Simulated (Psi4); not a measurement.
Single-point calculation of AlO (part 1 of 2)

AlO (oxoaluminum), multiplicity 2, SMILES [O]=[Al], computed with CCSD(T)/cc-pVTZ, UHF (Psi4 1.11).

The geometry was optimised with BP86/6-311G**.

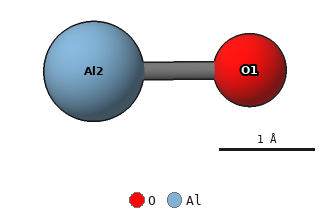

The structure (ball-and-stick view, seen on its broad side; atoms are numbered from 1 in the order of the input). Sticks mark near contacts. Bond lengths as drawn: Al–O 1.65 Å.

### Input (calc.in)
```
memory 1600 MB

molecule geom {
  0 2
  O      0.000000     0.000000    -0.042544
  Al     0.000000     0.000000     1.605418
  units angstrom
  symmetry c1
}

set globals {
  basis                     cc-pVTZ
  reference                 uhf
  scf_type                  pk
  freeze_core               true
  maxiter                   150
  guess                     sap
  d_convergence             1e-06
  orbital_optimizer_package ooo
}

e = energy("ccsd(t)")
```

Launched with:
```bash
psi4 -n 1 calc.in calc.out
```

### What the program printed
```
Psi4 1.11 release

   => Loading Basis Set <=

    Name: CC-PVTZ
    Role: ORBITAL
    Keyword: BASIS

         ---------------------------------------------------------
                                   SCF
                              UHF Reference
                        1 Threads,   1525 MiB Core
         ---------------------------------------------------------

  ==> Geometry <==

    Molecular point group: c1
    Full point group: C_inf_v

    Geometry (in Angstrom), charge = 0, multiplicity = 2:

       Center              X                  Y                   Z               Mass
    ------------   -----------------  -----------------  -----------------  -----------------
         O            0.000000000000     0.000000000000    -1.034625869292    15.994914619570
         AL           0.000000000000     0.000000000000     0.613336130708    26.981538530000

  Running in c1 symmetry.

  Rotational constants: A = ************  B =      0.61814  C =      0.61814 [cm^-1]
  Rotational constants: A = ************  B =  18531.25136  C =  18531.25136 [MHz]
  Nuclear repulsion =   33.395448383931182

  Charge       = 0
  Multiplicity = 2
  Electrons    = 21
  Nalpha       = 11
  Nbeta        = 10

  ==> Algorithm <==

  SCF Algorithm Type is PK.
  DIIS enabled.
  MOM disabled.
  Fractional occupation disabled.
  Guess Type is SAP.
  Energy threshold   = 1.00e-08
  Density threshold  = 1.00e-06
  Integral threshold = 1.00e-12

  ==> Primary Basis <==

  Basis Set: CC-PVTZ
    Blend: CC-PVTZ
    Number of shells: 22
    Number of basis functions: 64
    Number of Cartesian functions: 74
    Spherical Harmonics?: true
    Max angular momentum: 3

  ==> Integral Setup <==

  Using in-core PK algorithm.
   Calculation information:
      Number of atoms:                   2
      Number of AO shells:              22
      Number of primitives:             86
      Number of atomic orbitals:        74
      Number of basis functions:        64

      Integral cutoff                 1.00e-12
      Number of threads:                 1

  Performing in-core PK
  Using 4328480 doubles for integral storage.
  We computed 32131 shell quartets total.
  Whereas there are 32131 unique shell quartets.

  ==> DiskJK: Disk-Based J/K Matrices <==

    J tasked:                  Yes
    K tasked:                  Yes
    wK tasked:                  No
    Memory [MiB]:             1144
    Schwarz Cutoff:          1E-12

  Minimum eigenvalue in the overlap matrix is 4.3547963485E-03.
  Reciprocal condition number of the overlap matrix is 1.1824606606E-03.
    Using symmetric orthogonalization.

  ==> Pre-Iterations <==

  ==> SAP guess <==

   => Molecular Quadrature <=

    Radial Scheme          =       TREUTLER
    Pruning Scheme         =           NONE
    Nuclear Scheme         =       TREUTLER

    Blocking Scheme        =         OCTREE
    BS radius alpha        =              1
    Pruning alpha          =              1
    Radial Points          =             75
    Spherical Points       =            302
    Total Points           =          43457
    Total Blocks           =            408
    Max Points             =            256
    Max Functions          =             64
    Weights Tolerance      =       1.00E-15

   -------------------------------------------------------
    Irrep   Nso     Nmo     Nalpha   Nbeta   Ndocc  Nsocc
   -------------------------------------------------------
     A         64      64      11      10      10       1
   -------------------------------------------------------
    Total      64      64      11      10      10       1
   -------------------------------------------------------

  ==> Iterations <==

                        Total Energy        Delta E     RMS |[F,P]|

   @UHF iter   1:  -316.24822988056292   -3.16248e+02   1.80096e-02 ADIIS+DIIS
   @UHF iter   2:  -316.24822988056292    0.00000e+00   3.22306e-02 EDIIS+DIIS
   @UHF iter   3:  -316.70968585541129   -4.61456e-01   4.27567e-03 EDIIS+DIIS
   @UHF iter   4:  -316.75651485039157   -4.68290e-02   6.88792e-04 ADIIS+DIIS
   @UHF iter   5:  -316.76021089653904   -3.69605e-03   3.82149e-04 ADIIS+DIIS
   @UHF iter   6:  -316.76161564621350   -1.40475e-03   2.47950e-04 ADIIS+DIIS
   @UHF iter   7:  -316.76260599330567   -9.90347e-04   2.08534e-04 ADIIS+DIIS
   @UHF iter   8:  -316.76314918253803   -5.43189e-04   2.14543e-04 ADIIS+DIIS
   @UHF iter   9:  -316.76318025650602   -3.10740e-05   2.14853e-04 ADIIS+DIIS
   @UHF iter  10:  -316.76318025650602    0.00000e+00   2.14851e-04 ADIIS+DIIS
[... 95 lines of further cycles ...]
   @UHF iter 106:  -316.77504377047813   -2.24670e-03   1.75763e-04 ADIIS+DIIS
   @UHF iter 107:  -316.77595077528105   -9.07005e-04   1.66163e-04 ADIIS+DIIS
   @UHF iter 108:  -316.77684481070725   -8.94035e-04   9.10585e-05 DIIS
   @UHF iter 109:  -316.77701394314556   -1.69132e-04   1.21153e-04 ADIIS+DIIS
   @UHF iter 110:  -316.77722135699486   -2.07414e-04   2.83255e-05 DIIS
   @UHF iter 111:  -316.77722135699486    0.00000e+00   2.05582e-05 DIIS
   @UHF iter 112:  -316.77722707282811   -5.71583e-06   3.40409e-06 DIIS
   @UHF iter 113:  -316.77722723646440   -1.63636e-07   1.18817e-06 DIIS
   @UHF iter 114:  -316.77722725631935   -1.98550e-08   2.46833e-07 DIIS
   @UHF iter 115:  -316.77722725709071   -7.71365e-10   1.04781e-07 Converged
  Energy and wave function converged.

  ==> Post-Iterations <==

   @Spin Contamination Metric:   5.665524469E-02
   @S^2 Expected:                7.500000000E-01
   @S^2 Observed:                8.066552447E-01
   @S   Expected:                5.000000000E-01
   @S   Observed:                5.000000000E-01

    Orbital Energies [Eh]
    ---------------------

    Alpha Occupied:

       1A    -58.499831     2A    -20.576012     3A     -4.912144
       4A     -3.228226     5A     -3.219935     6A     -3.219935
       7A     -1.306923     8A     -0.661060     9A     -0.518289
      10A     -0.518289    11A     -0.353954

    Alpha Virtual:

      12A      0.049421    13A      0.049421    14A      0.120059
      15A      0.226386    16A      0.273734    17A      0.273734
      18A      0.301194    19A      0.301194    20A      0.309399
      21A      0.356411    22A      0.356411    23A      0.534626
      24A      0.748722    25A      0.854139    26A      0.854139
      27A      0.892196    28A      0.892196    29A      0.893746
      30A      0.893746    31A      0.904277    32A      0.904277
      33A      0.970947    34A      0.970947    35A      0.992609
      36A      1.057255    37A      1.057255    38A      1.313221
      39A      1.573533    40A      1.803448    41A      1.887490
      42A      1.887490    43A      2.212305    44A      2.212305
      45A      2.345885    46A      2.345885    47A      2.486518
      48A      2.772624    49A      4.225407    50A      4.225407
      51A      4.665782    52A      5.572432    53A      5.572432
      54A      5.579911    55A      5.579911    56A      5.603409
      57A      5.603409    58A      5.625002    59A      6.799758
      60A      6.799758    61A      7.013164    62A      7.013164
      63A      7.094916    64A      9.259751

    Beta Occupied:

       1A    -58.499073     2A    -20.540369     3A     -4.912232
       4A     -3.220613     5A     -3.220613     6A     -3.215759
       7A     -1.157902     8A     -0.467240     9A     -0.467240
      10A     -0.360813

    Beta Virtual:

      11A      0.026241    12A      0.057282    13A      0.057282
      14A      0.137735    15A      0.249365    16A      0.270761
      17A      0.270761    18A      0.307929    19A      0.307929
      20A      0.344590    21A      0.355526    22A      0.355526
      23A      0.557410    24A      0.809216    25A      0.869107
      26A      0.869107    27A      0.884402    28A      0.884402
      29A      0.898365    30A      0.898365    31A      0.901048
      32A      0.901048    33A      0.989146    34A      0.989146
      35A      1.014893    36A      1.074171    37A      1.074171
      38A      1.392492    39A      1.609775    40A      1.833856
      41A      1.897994    42A      1.897994    43A      2.254174
      44A      2.254174    45A      2.362116    46A      2.362116
      47A      2.530276    48A      2.808649    49A      4.253352
      50A      4.253352    51A      4.770330    52A      5.613115
      53A      5.613115    54A      5.618074    55A      5.618074
      56A      5.628988    57A      5.628988    58A      5.688987
      59A      6.826165    60A      6.826165    61A      7.096437
      62A      7.096437    63A      7.203835    64A      9.288075

    Final Occupation by Irrep:
              A
    DOCC [    10 ]
    SOCC [     1 ]
    NA   [    11 ]
    NB   [    10 ]

  @UHF Final Energy:  -316.77722725709026

   => Energetics <=

    Nuclear Repulsion Energy =             33.3954483839311820
    One-Electron Energy =                -507.2688987689255100
    Two-Electron Energy =                 157.0962231279040964
    Total Energy =                       -316.7772272570902032

  UHF NO Occupations:
  HONO-2 :    9  A 1.9972744
  HONO-1 :   10  A 1.9781545
  HONO-0 :   11  A 1.0000000
  LUNO+0 :   12  A 0.0218455
  LUNO+1 :   13  A 0.0027256
  LUNO+2 :   14  A 0.0027256
  LUNO+3 :   15  A 0.0012731

Computation Completed

Properties will be evaluated at   0.000000,   0.000000,   0.000000 [a0]

Properties computed using the SCF density matrix

 Multipole Moments:

 ------------------------------------------------------------------------------------
     Multipole            Electronic (a.u.)      Nuclear  (a.u.)        Total (a.u.)
 ------------------------------------------------------------------------------------

 L = 1.  Multiply by 2.5417464519 to convert [e a0] to [Debye]
 Dipole X            :         -0.0000000            0.0000000           -0.0000000
 Dipole Y            :         -0.0000000            0.0000000           -0.0000000
 Dipole Z            :          1.4351583           -0.5737913            0.8613670
 Magnitude           :                                                    0.8613670

 ------------------------------------------------------------------------------------

	total time  =          9 seconds =       0.15 minutes
 MINTS: Wrapper to libmints.

   Calculation information:
      Number of threads:                 1
      Number of atoms:                   2
      Number of AO shells:              22
      Number of SO shells:              22
      Number of primitives:             86
      Number of atomic orbitals:        74
      Number of basis functions:        64

      Number of irreps:                  1
      Integral cutoff                 1.00e-12
      Number of functions per irrep: [  64 ]

 OEINTS: Overlap, kinetic, potential, dipole, and quadrupole integrals
         stored in file 35.

      Computing two-electron integrals...done
      Computed 436435 non-zero two-electron integrals.
        Stored in file 33.

	Wfn Parameters:
	--------------------
	Wavefunction         = CCSD_T
	Number of irreps     = 1
	Number of MOs        = 64
	Number of active MOs = 58
	AO-Basis             = NONE
	Semicanonical        = false
	Reference            = UHF
	Print Level          = 1
```

The Psi4 run behind this (2 atoms in its input) took 30 s of wall time on one thread of Intel Xeon Platinum 8259CL (Skylake/Cascade Lake). The host was shared with other jobs.
